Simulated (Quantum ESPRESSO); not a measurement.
# Band gap under strain: honeycomb AsSb monolayer

Runs of a honeycomb AsSb monolayer, by PBE in Quantum ESPRESSO; each point is a run of its own. Spin–orbit coupling is left out.

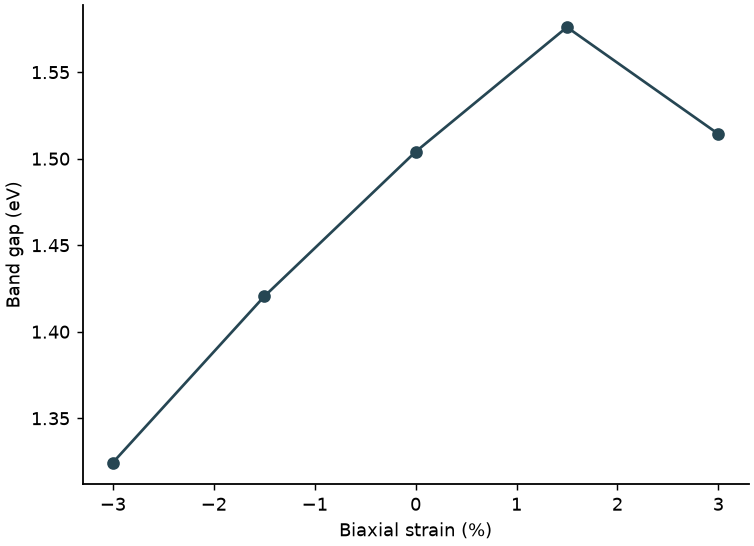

The gap is 1.50 eV in the starting cell, from which the strain counts, 1.32 eV at −3 % and 1.51 eV at +3 %. It is widest at 1.5 %. The gaps are taken between the mesh's k-points, so a finer mesh can make them a little smaller.

| Biaxial strain (%) | Band gap (eV) |
| --- | --- |
| −3 | 1.32 |
| −1.5 | 1.42 |
| 0 | 1.50 |
| 1.5 | 1.58 |
| 3 | 1.51 |

Values given without a source come from calculations.

Measured cost: 4 min on 2 MPI ranks of Arm Neoverse V1, shared host (Quantum ESPRESSO, whole script of 5 runs, PBE, SbAs, k-mesh 12×12×1, cutoff 40 Ry).

[This study's Quantum ESPRESSO runs used version 7.5.]
